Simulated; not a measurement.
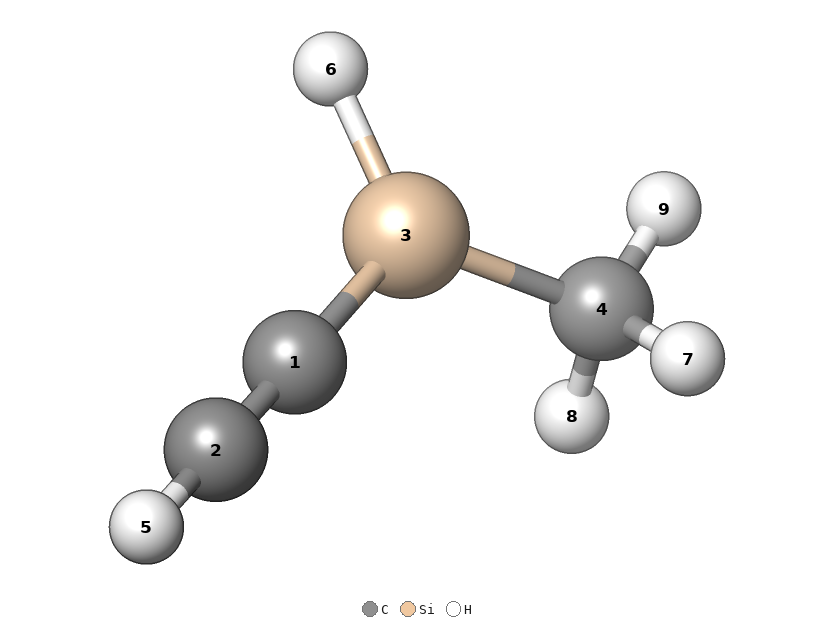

Atoms carry their numbers in the input. Charge +1, singlet. The geometry was computed by an optimisation with PBE-D4/def2-SVP. No frequency run is at hand to confirm it as a minimum.

Give these bond angles: C2–C1–Si3, C1–C2–H5, C1–Si3–C4, C1–Si3–H6, C4–Si3–H6, Si3–C4–H7, Si3–C4–H8, Si3–C4–H9.

| angle | degrees |
| --- | --- |
| C2–C1–Si3 | 179.4 |
| C1–C2–H5 | 180.0 |
| C1–Si3–C4 | 121.0 |
| C1–Si3–H6 | 116.3 |
| C4–Si3–H6 | 122.7 |
| Si3–C4–H7 | 110.2 |
| Si3–C4–H8 | 108.5 |
| Si3–C4–H9 | 111.9 |

Cost: the calculation behind this (9 atoms in its input) needed 29 s of wall time on 2 threads of Intel Xeon at 2.3 GHz. The host was shared with other jobs. The program was a development build.
